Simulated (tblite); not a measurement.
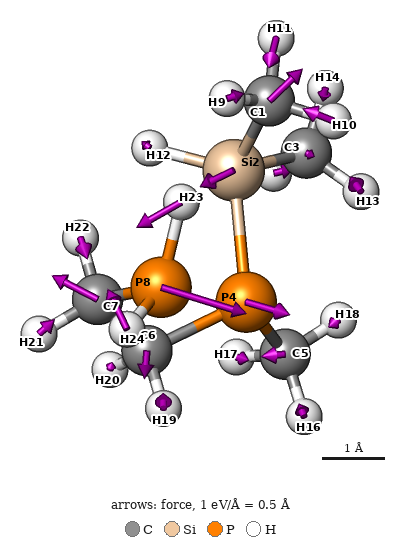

Starting geometry of C₅H₁₆P₂Si with the computed forces as purple arrows. The picture is a ball-and-stick view, seen from a free direction.

The calculation used tblite, GFN2-xTB geometry optimisation, gas phase. 

### What follows when this structure is relaxed?

It isn't relaxed: the largest force vector, on a P atom, is 2.93 eV/Å. The final displacements have little in common with the starting forces (cosine between the two patterns 0.21). The largest move after the best rigid fit is that of an H atom, 1.03 Å. Largest moves by element: H 1.03 Å, P 0.75 Å, C 0.54 Å, Si 0.21 Å. Some distances before and after: P–P 3.280 → 2.910 Å, H–P 1.445 → 1.393 Å, C–H 1.137 → 1.085 Å, P–Si 2.209 → 2.259 Å. Bond angles that change, for instance: H–P–H 113.1° → 91.4°, C–P–H 112.9° → 94.7°, C–P–H 112.4° → 96.9°. Among other motions, groups turn about C–P by about 35°, C–C by about 20°. Over 210 geometry steps the energy falls by 41.4 kcal/mol.

The GFN2-xTB geometry optimisation behind this (24 atoms in its input) took 3.2 s (wall time) on one thread of Intel Xeon Platinum 8375C, with a peak memory of 0.18 GiB. The host was shared with other jobs, which can slow a run.
